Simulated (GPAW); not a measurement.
# CN in line between two Al chains: relaxation, then transmission at several levels, part 2 of 4

Aim: the conductance of CN in line between two Al chains after relaxation, and whether geometry, basis or functional moves it most.

GPAW 26.7.0; GPAW LCAO, PAW setups; relaxation of the junction within the symmetry of its start, lead ends held (the session's first sound run).

So far, transmission at the Fermi level (one spin): step 3 (GPAW, dzp) 1.95. Also open channels of the lead at the Fermi level (one spin): step 3 2.

## 4. Single-zeta polarised basis

Level of this step: GPAW LCAO, PAW setups; Landauer transmission from Green's functions with principal layers (ASE), zero bias (GPAW).

One radial function a shell plus polarisation makes the matrices smaller; the question is what that costs.

Input file run.py:

```python
import json
import numpy as np
from ase import Atoms
from ase.transport.calculators import TransportCalculator
from gpaw import GPAW, FermiDirac
from gpaw.lcao.tools import get_lcao_hamiltonian
from scipy.linalg import eigh

# The junction with lead layers at both ends, along the third cell vector
device = Atoms(
    ['Al', 'Al', 'Al', 'Al', 'Al', 'Al', 'Al', 'C', 'N', 'Al', 'Al', 'Al', 'Al', 'Al', 'Al', 'Al'],
    positions=[
        [4.50000, 4.50000, 1.20000],
        [4.50000, 4.50000, 3.60000],
        [4.50000, 4.50000, 6.00000],
        [4.50000, 4.50000, 8.40000],
        [4.50000, 4.50000, 10.80000],
        [4.50000, 4.50000, 13.20000],
        [4.50000, 4.50000, 15.52509],
        [4.50000, 4.50000, 17.36211],
        [4.50000, 4.50000, 18.58643],
        [4.50000, 4.50000, 20.34714],
        [4.50000, 4.50000, 22.66670],
        [4.50000, 4.50000, 25.06670],
        [4.50000, 4.50000, 27.46670],
        [4.50000, 4.50000, 29.86670],
        [4.50000, 4.50000, 32.26670],
        [4.50000, 4.50000, 34.66670]],
    cell=[[9.0, 0.0, 0.0], [0.0, 9.0, 0.0], [0.0, 0.0, 35.8667]],
    pbc=True)

# One principal layer of the lead: the first 4 atoms of the device
lead = Atoms(
    ['Al', 'Al', 'Al', 'Al'],
    positions=[
        [4.50000, 4.50000, 1.20000],
        [4.50000, 4.50000, 3.60000],
        [4.50000, 4.50000, 6.00000],
        [4.50000, 4.50000, 8.40000]],
    cell=[[9.0, 0.0, 0.0], [0.0, 9.0, 0.0], [0.0, 0.0, 9.6]],
    pbc=True)

settings = dict(mode='lcao', basis='szp(dzp)', xc='PBE', h=0.18,
                occupations=FermiDirac(0.1), maxiter=250,
                mixer=dict(beta=0.1, nmaxold=8, weight=100.0),
                convergence=dict(density=0.0001))
energies = np.arange(-2, 2 + 1e-9, 0.025)
eta = 0.0001
n1, n2 = 1, 1
# k and -k transmit alike, so half of the mesh across the current serves
mesh = [(i, j) for i in range(n1) for j in range(n2) if (i, j) <= (-i % n1, -j % n2)]
weights = np.array([1 if (i, j) == (-i % n1, -j % n2) else 2 for i, j in mesh]) / (n1 * n2)


def ground_state(atoms, size, txt):
    atoms.calc = GPAW(kpts={'size': size, 'gamma': True}, symmetry={'tolerance': 1e-3}, txt=txt, **settings)
    atoms.get_potential_energy()
    return atoms.calc.get_fermi_level()


def blocks(atoms, fermi, points, nz, cells):
    """H - E_F S and S between cell 0 and the cells above it, at each point across the current."""
    kz = np.arange(nz) / nz
    calc = atoms.calc.fixed_density(kpts=[(*k, z) for k in points for z in kz], symmetry='off', txt=None)
    H, S = get_lcao_hamiltonian(calc)
    H = (H - fermi * S).reshape(len(H), len(points), nz, *S.shape[1:])
    S = S.reshape(H.shape[1:])
    phases = [np.exp(-2j * np.pi * kz * R) / nz for R in cells]
    return [(np.einsum('skzij,z->ksij', H, p), np.einsum('kzij,z->kij', S, p)) for p in phases]


def pair(a, b):
    return np.block([[a, b], [b.T.conj(), a]])


def count_channels(h, s, cells, nk=240):
    """Half the number of times that the lead's bands cross each energy, unfolded to its shortest repeat."""
    b = len(h) // cells
    bands = []
    for k in (np.arange(nk + 1) + 0.5) / nk:
        hk, sk = h[:b, :b].copy(), s[:b, :b].copy()
        for R in range(1, cells):
            phase, block = np.exp(2j * np.pi * k * R), slice(R * b, (R + 1) * b)
            hk += h[:b, block] * phase + (h[:b, block] * phase).T.conj()
            sk += s[:b, block] * phase + (s[:b, block] * phase).T.conj()
        w, u = eigh(sk)
        x = u[:, w > 1e-5] / w[w > 1e-5]**0.5  # drop near-dependent combinations
        bands.append(np.r_[eigh(x.T.conj() @ hk @ x, eigvals_only=True), [1e9] * (w <= 1e-5).sum()])
    below = np.array(bands)[:, :, None] < energies
    return (below[1:] != below[:-1]).sum((0, 1)) / 2


fermi_lead = ground_state(lead, (1, 1, 12), 'lead.txt')
fermi_device = ground_state(device, (1, 1, 2), 'device.txt')
T, channels, eigen, tail, misfit, shifts = [], [], [], 0.0, 0.0, []
for first in range(0, len(mesh), 434):
    points = [(i / n1, j / n2) for i, j in mesh[first:first + 434]]
    (H0k, S0k), (H1k, S1k), (H2k, _) = blocks(lead, fermi_lead, points, 5, range(3))
    [(Hk, Sk)] = blocks(device, fermi_device, points, 2, [0])
    tail = max(tail, abs(H2k).max())
    for H0, S0, H1, S1, H, S in zip(H0k, S0k, H1k, S1k, Hk, Sk):
        n = len(S0)
        # Shift the lead onto the potential of the device's first layer
        shift = ((H[:, 0, 0] - H0[:, 0, 0]) / S0[0, 0]).real.mean()
        shifts.append(shift)
        misfit = max(misfit, abs(H[:, :n, :n] - H0 - shift * S0).max())
        Tk, Ck, Ek = [], [], []
        for s in range(len(H)):
            t = s % len(H0)  # a lead without moments serves both spins
            h1, s1 = pair(H0[t] + shift * S0, H1[t] + shift * S1), pair(S0, S1)
            leads = dict(h1=h1, s1=s1, energies=energies, eta=eta, eta1=eta, eta2=eta)
            calc = TransportCalculator(h=H[s], s=S, eigenchannels=3, **leads)
            Tk.append(calc.get_transmission())
            Ek.append(np.sort(calc.eigenchannels_ne, axis=0)[::-1])
            Ck.append(count_channels(h1, s1, 8))
        T.append(Tk)
        channels.append(Ck)
        eigen.append(Ek)
T, channels = np.array(T), np.array(channels)
mean, open_channels = np.einsum('kse,k->se', T, weights), np.einsum('kse,k->se', channels, weights)

print(f'basis functions: device {len(S)}, principal layer {n}')
print(f'Fermi level: lead {fermi_lead:.4f} eV, device {fermi_device:.4f} eV; lead shifted by {np.mean(shifts):.4f} eV')
print(f'largest coupling past the next layer {tail:.2e} eV, largest misfit of the first layer {misfit:.3f} eV')
print('  E-E_F (eV)   ' + 'T (one spin)  channels')
for e, t, c in zip(energies, mean.T, open_channels.T):
    print(f'{e:10.3f}  ', *[f'{x:11.4e}' for x in t], *[f'{x:9.4f}' for x in c])

kT = 8.617333e-5 * 300
fine = np.linspace(energies[0], energies[-1], 4001)
both = np.exp(np.interp(fine, energies, np.log(np.maximum(mean.sum(0) * 2 / len(mean), 1e-30))))
fermi = lambda mu: 1 / (1 + np.exp(np.clip((fine - mu) / kT, -200, 200)))
slope = fermi(0) * (1 - fermi(0)) / kT
G = np.trapezoid(both * slope, fine) / 2
seebeck = -np.trapezoid(both * slope * fine, fine) / (2 * G * 300) * 1e6
print(f'conductance at 300 K: {G:.5g} G0 a cell; thermopower {seebeck:.4g} uV/K')
bias = [0.1, 0.2, 0.5, 1.0, 1.5, 2.0]
current = [38.74 * np.trapezoid(both * (fermi(V / 2) - fermi(-V / 2)), fine) for V in bias]
for V, I in zip(bias, current):
    print(f'current from the zero-bias T(E) at {V} V: {I:.5g} uA')
zero = abs(energies).argmin()
json.dump(dict(energies=energies.tolist(), T=mean.tolist(), channels=open_channels.tolist(), G=G, seebeck=seebeck,
               bias=bias, current=current, tail=tail, misfit=misfit, shift=np.mean(shifts), n_device=len(S), n_lead=n,
               fermi=[fermi_lead, fermi_device], energy=device.get_potential_energy(),
               moments=device.get_magnetic_moments().tolist(), mesh=mesh, weights=weights.tolist(),
               T_k=T[:, :, zero].tolist(), eigen=np.array(eigen[0]).tolist()), open('result.json', 'w'))
```

Launch:

```sh
OMP_NUM_THREADS=1 OPENBLAS_NUM_THREADS=1 python run.py
```

The log of the run:

```text
basis functions: device 144, principal layer 36
Fermi level: lead -3.5822 eV, device -3.5849 eV; lead shifted by -0.0052 eV
largest coupling past the next layer 1.49e-15 eV, largest misfit of the first layer 0.015 eV
  E-E_F (eV)   T (one spin)  channels
    -2.000    9.0998e-03    1.0000
    -1.975    8.7933e-03    1.0000
    -1.950    8.4821e-03    1.0000
    -1.925    8.1661e-03    1.0000
    -1.900    7.8452e-03    1.0000
    -1.875    7.5192e-03    1.0000
    -1.850    7.1880e-03    1.0000
    -1.825    6.8515e-03    1.0000
    -1.800    6.5094e-03    1.0000
    -1.775    6.1615e-03    1.0000
    -1.750    5.8078e-03    1.0000
    -1.725    5.4480e-03    1.0000
    -1.700    5.0818e-03    1.0000
    -1.675    4.7091e-03    1.0000
    -1.650    4.3296e-03    1.0000
    -1.625    3.9431e-03    1.0000
[...]
1.825    1.5667e+00    3.0000
     1.850    1.5583e+00    3.0000
     1.875    1.5500e+00    3.0000
     1.900    1.5420e+00    3.0000
     1.925    1.5341e+00    3.0000
     1.950    1.5263e+00    3.0000
     1.975    1.5188e+00    3.0000
     2.000    1.5115e+00    3.0000
conductance at 300 K: 1.9576 G0 a cell; thermopower 0.5188 uV/K
current from the zero-bias T(E) at 0.1 V: 15.165 uA
current from the zero-bias T(E) at 0.2 V: 30.316 uA
current from the zero-bias T(E) at 0.5 V: 75.459 uA
current from the zero-bias T(E) at 1.0 V: 126.51 uA
current from the zero-bias T(E) at 1.5 V: 162.35 uA
current from the zero-bias T(E) at 2.0 V: 200.61 uA
```

The job ended after 1.7 min (1 thread of Arm Neoverse V1, shared host; peak memory 1.7 GiB).

This step gave:

```
conductance                                    : 1.958 G₀
largest coupling past the next principal layer : 1.49e-15 eV
largest misfit of the first principal layer    : 0.01491 eV
shift that aligns the lead                     : -0.005244 eV
basis functions of the junction                : 144
basis functions of a principal layer           : 36
transmission at the Fermi level (one spin)     : 1.959
```

One spin. Transmission, zone mean against energy, zero at the Fermi level:

| energy (eV) | transmission, zone mean |
| --- | --- |
| -2.0000 | 0.00910 |
| -1.7500 | 0.00581 |
| -1.5000 | 0.00189 |
| -1.2500 | 5.5e-12 |
| -1.0000 | 0 |
| -0.7500 | 0 |
| -0.5000 | 1.1e-12 |
| -0.2500 | 1.97 |
| 0.0000 | 1.96 |
| 0.2500 | 1.91 |
| 0.5000 | 1.86 |
| 0.7500 | 1.82 |
| 0.8000 | 2.04 |
| 1.0000 | 1.93 |
| 1.2500 | 1.80 |
| 1.5000 | 1.69 |
| 1.7500 | 1.59 |
| 2.0000 | 1.51 |

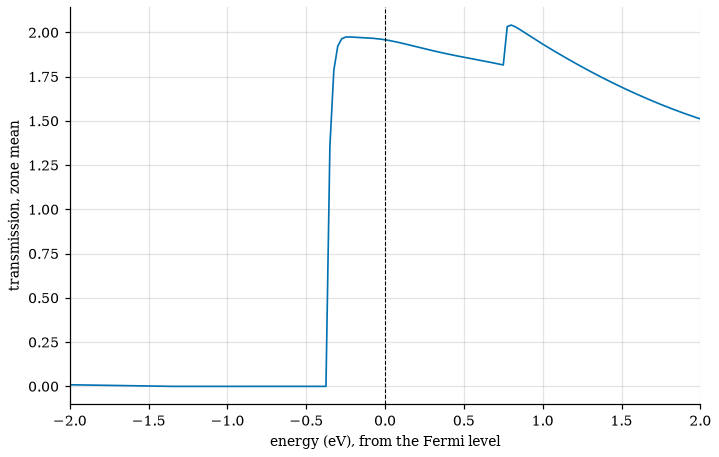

Transmission, zone mean against energy.

Crossings of the lead's bands, unfolded to its shortest repeat. The open channels, zone mean by energy, zero at the Fermi level:

| energy (eV) | open channels, zone mean |
| --- | --- |
| -2.0000 | 1 |
| -1.7500 | 1 |
| -1.5000 | 1 |
| -1.2500 | 0 |
| -1.0000 | 0 |
| -0.7500 | 0 |
| -0.5000 | 0 |
| -0.2500 | 2 |
| 0.0000 | 2 |
| 0.2500 | 2 |
| 0.5000 | 2 |
| 0.7500 | 2 |
| 1.0000 | 3 |
| 1.2500 | 3 |
| 1.5000 | 3 |
| 1.7500 | 3 |
| 2.0000 | 3 |

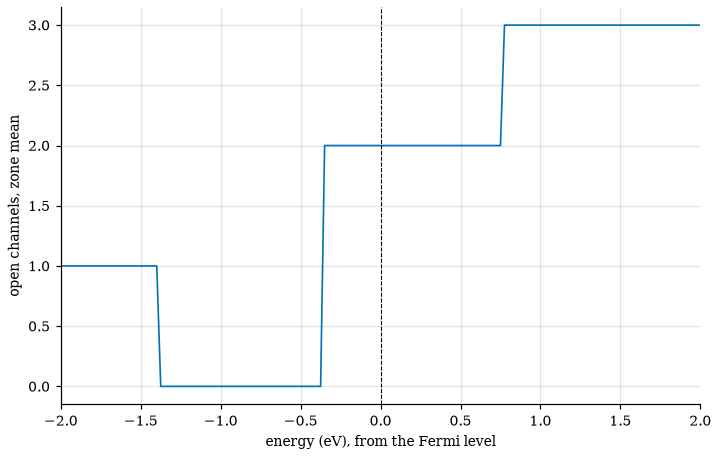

Open channels, zone mean, plotted against energy.

Not self-consistent under bias; the bias window is split evenly. Table of current through one cell, from the zero-bias transmission by bias:

| bias (V) | current through one cell, from the zero-bias transmission (μA) |
| --- | --- |
| 0.100 | 15.2 |
| 0.200 | 30.3 |
| 0.500 | 75.5 |
| 1.000 | 127 |
| 1.500 | 162 |
| 2.000 | 201 |

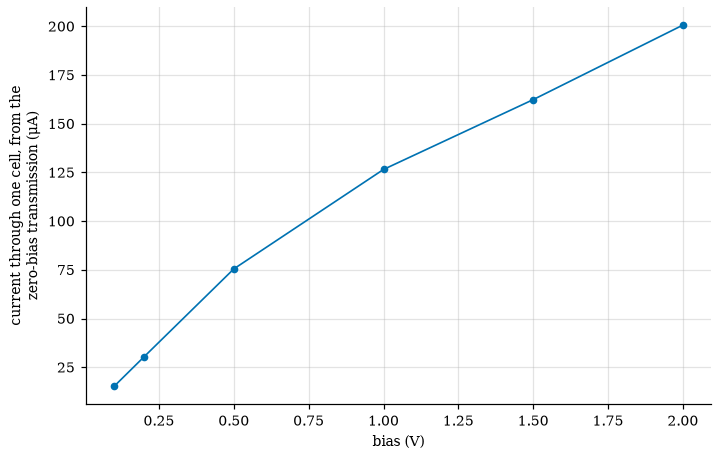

Current through one cell, from the zero-bias transmission, plotted against bias.

Table of transmission of the three most open eigenchannels by energy, zero at the Fermi level:

| energy (eV) | channel 1 | channel 2 | channel 3 |
| --- | --- | --- | --- |
| -2.000 | 0.00910 | 0 | 0 |
| -1.800 | 0.00651 | 0 | 0 |
| -1.600 | 0.00355 | 0 | 0 |
| -1.400 | 9.8e-5 | 0 | 0 |
| -1.200 | 2.3e-12 | 0 | 0 |
| -1.000 | 0 | 0 | 0 |
| -0.800 | 0 | 0 | 0 |
| -0.600 | 0 | 0 | 0 |
| -0.400 | 3.8e-7 | 3.8e-7 | 0 |
| -0.200 | 0.987 | 0.987 | 0 |
| 0.000 | 0.979 | 0.979 | 0 |
| 0.200 | 0.959 | 0.959 | 0 |
| 0.400 | 0.939 | 0.939 | 3.3e-12 |
| 0.600 | 0.922 | 0.922 | 1.3e-10 |
| 0.800 | 0.903 | 0.903 | 0.236 |
| 1.000 | 0.875 | 0.875 | 0.184 |
| 1.200 | 0.839 | 0.839 | 0.151 |
| 1.400 | 0.802 | 0.802 | 0.132 |
| 1.600 | 0.765 | 0.765 | 0.119 |
| 1.800 | 0.732 | 0.732 | 0.111 |
| 2.000 | 0.704 | 0.704 | 0.104 |

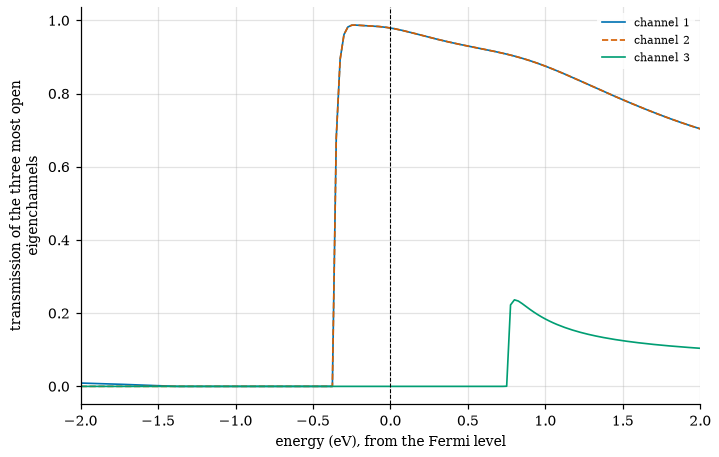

Transmission of the three most open eigenchannels against energy.

The conductance, 1.96 G₀, lies 0.2 % above that of the dzp run.

## 5. GPAW, sz: basis = "sz(dzp)"

The minimal basis is the cheapest rung: no second zeta and no polarisation.

run.py, as its differences from that of step 4:

```diff
@@ -42,3 +42,3 @@
 
-settings = dict(mode='lcao', basis='szp(dzp)', xc='PBE', h=0.18,
+settings = dict(mode='lcao', basis='sz(dzp)', xc='PBE', h=0.18,
                 occupations=FermiDirac(0.1), maxiter=250,
```

The log of the run:

```text
basis functions: device 64, principal layer 16
Fermi level: lead -3.8293 eV, device -3.8164 eV; lead shifted by -0.0065 eV
largest coupling past the next layer 9.49e-16 eV, largest misfit of the first layer 0.018 eV
  E-E_F (eV)   T (one spin)  channels
    -2.000    3.5697e-03    1.0000
    -1.975    3.2528e-03    1.0000
    -1.950    2.9307e-03    1.0000
[...]
1.975    1.8702e+00    3.0000
     2.000    1.8677e+00    3.0000
conductance at 300 K: 1.9671 G0 a cell; thermopower 0.4492 uV/K
current from the zero-bias T(E) at 0.1 V: 15.239 uA
current from the zero-bias T(E) at 0.2 V: 30.467 uA
current from the zero-bias T(E) at 0.5 V: 75.986 uA
current from the zero-bias T(E) at 1.0 V: 134.77 uA
current from the zero-bias T(E) at 1.5 V: 173.18 uA
current from the zero-bias T(E) at 2.0 V: 212.79 uA
```

It took 64 s on 1 thread; peak memory 1.5 GiB.

This step gave:

- conductance: 1.967 G₀
- largest coupling past the next principal layer: 9.49e-16 eV
- largest misfit of the first principal layer: 0.01842 eV
- shift that aligns the lead: -0.006467 eV
- basis functions of the junction: 64
- basis functions of a principal layer: 16
- transmission at the Fermi level (one spin): 1.968

One spin. Transmission, zone mean against energy, zero at the Fermi level:

| energy (eV) | transmission, zone mean |
| --- | --- |
| -2.0000 | 0.00357 |
| -1.7500 | 1.4e-4 |
| -1.5000 | 0 |
| -1.2500 | 0 |
| -1.0000 | 0 |
| -0.7500 | 0 |
| -0.5000 | 3.5e-10 |
| -0.2500 | 1.98 |
| 0.0000 | 1.97 |
| 0.2500 | 1.93 |
| 0.5000 | 1.90 |
| 0.7000 | 2.07 |
| 0.7500 | 2.07 |
| 1.0000 | 2.02 |
| 1.2500 | 1.98 |
| 1.5000 | 1.93 |
| 1.7500 | 1.90 |
| 2.0000 | 1.87 |

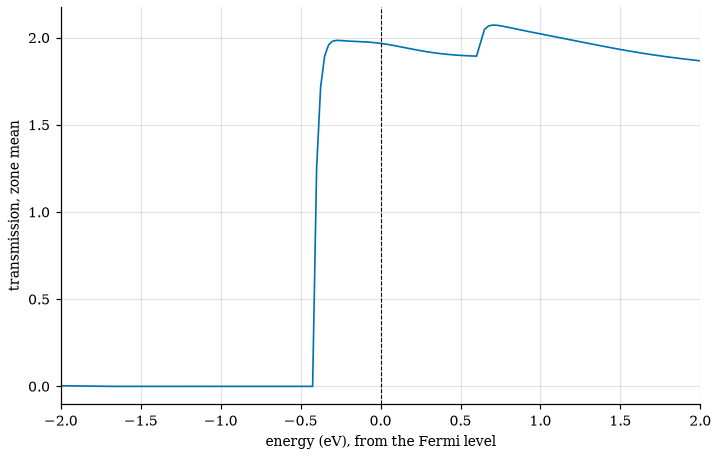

Transmission, zone mean against energy.

The conductance, 1.97 G₀, lies 0.7 % above that of the dzp run.

## 6. LDA in the dzp basis: xc = "LDA"

Back in the dzp basis, the functional changes from PBE to LDA, to set the spread between functionals beside that between bases.

run.py, as its differences from that of step 5:

```diff
@@ -42,3 +42,3 @@
 
-settings = dict(mode='lcao', basis='sz(dzp)', xc='PBE', h=0.18,
+settings = dict(mode='lcao', basis='dzp', xc='LDA', h=0.18,
                 occupations=FermiDirac(0.1), maxiter=250,
```

The log of the run:

```text
basis functions: device 208, principal layer 52
Fermi level: lead -3.2559 eV, device -3.2415 eV; lead shifted by -0.0047 eV
largest coupling past the next layer 1.56e-15 eV, largest misfit of the first layer 0.012 eV
  E-E_F (eV)   T (one spin)  channels
    -2.000    1.0184e-02    1.0000
    -1.975    9.9041e-03    1.0000
    -1.950    9.6196e-03    1.0000
[...]
1.975    1.6363e+00    3.0000
     2.000    1.6292e+00    3.0000
conductance at 300 K: 1.9635 G0 a cell; thermopower 0.4541 uV/K
current from the zero-bias T(E) at 0.1 V: 15.211 uA
current from the zero-bias T(E) at 0.2 V: 30.41 uA
current from the zero-bias T(E) at 0.5 V: 75.82 uA
current from the zero-bias T(E) at 1.0 V: 132.58 uA
current from the zero-bias T(E) at 1.5 V: 168.66 uA
current from the zero-bias T(E) at 2.0 V: 206.6 uA
```

The job ended after 1.8 min (1 thread; peak memory 1.7 GiB).

This step gave:

```yaml
conductance: 1.963 G₀
largest_coupling_past_the_next_principal_layer: 1.56e-15 eV
largest_misfit_of_the_first_principal_layer: 0.01224 eV
shift_that_aligns_the_lead: -0.004708 eV
basis_functions_of_the_junction: 208
basis_functions_of_a_principal_layer: 52
transmission_at_the_fermi_level_one_spin: 1.964
```

One spin. Transmission, zone mean against energy, zero at the Fermi level:

| energy (eV) | transmission, zone mean |
| --- | --- |
| -2.0000 | 0.0102 |
| -1.7500 | 0.00717 |
| -1.5000 | 0.00357 |
| -1.2500 | 9.7e-11 |
| -1.0000 | 2.0e-12 |
| -0.7500 | 1.3e-12 |
| -0.5000 | 3.0e-11 |
| -0.2500 | 1.98 |
| 0.0000 | 1.96 |
| 0.2500 | 1.92 |
| 0.5000 | 1.88 |
| 0.7500 | 1.84 |
| 0.8750 | 2.05 |
| 1.0000 | 1.99 |
| 1.2500 | 1.89 |
| 1.5000 | 1.79 |
| 1.7500 | 1.71 |
| 2.0000 | 1.63 |

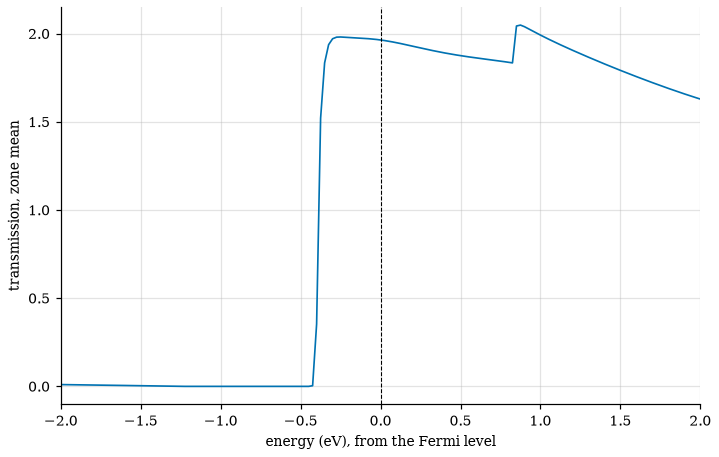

Transmission, zone mean, plotted against energy.

The conductance, 1.96 G₀, lies 0.5 % above that of the dzp run.

(Continued in part 3 of 4.)

[Logs are printed without paths, hosts, clocks, repeated set-up lines and the standing remarks that a program may print on its own settings, such as how far it seeks lower states.]

[Hosts, paths, dates, database ids (printed as entryN), source tags and the programs' standing remarks are cut or masked in the printed files.]
